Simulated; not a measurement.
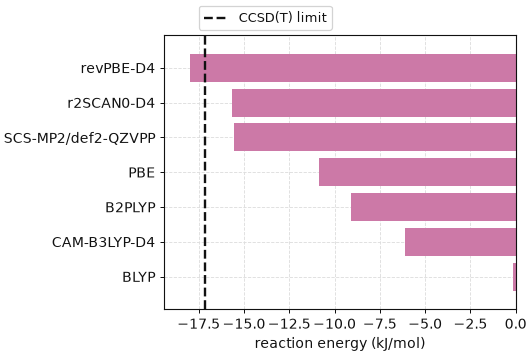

Electronic reaction energy of C₃H₉FGe ([CH3][Ge]([CH3])([CH3])[F]) + HCl (Cl) → C₃H₉ClGe ([CH3][Ge]([CH3])([CH3])[Cl]) + HF (F) (SMILES in brackets) at several levels (functionals in def2-TZVPP unless a basis is named), isolated molecules at PBE0-D4 triple-zeta geometries, minima by their frequencies, no zero-point or thermal terms. The line is frozen-core CCSD(T) at the basis limit (MP2 extrapolated from triple and quadruple zeta, plus CCSD(T) less MP2 in a smaller set). B2PLYP holds a correlation term that converges slowly with the basis, so part of the distance to the limit is basis error. No dispersion term is added to PBE, B2PLYP and BLYP. The distance of SCS-MP2/def2-QZVPP to the limit includes basis error.

Question: What do zero-point energy and temperature add?

Answer: Zero-point change 5.4 kJ/mol; at 298.15 K and 1 bar the CCSD(T) limit plus thermal terms gives an enthalpy of reaction of −11.2 and a free energy of −9.5 kJ/mol (harmonic PBE0-D4 modes, ideal gas).

Question: Which level comes closest to the line (CCSD(T) limit), and which misses most?

Answer: Closest revPBE-D4 (−18.0 kJ/mol), against −17.1 kJ/mol; farthest BLYP (−0.1 kJ/mol).

Known limits of this run: no scalar relativity up to krypton; outer-core shells are correlated without core-valence functions, which makes the correlated values less sure.
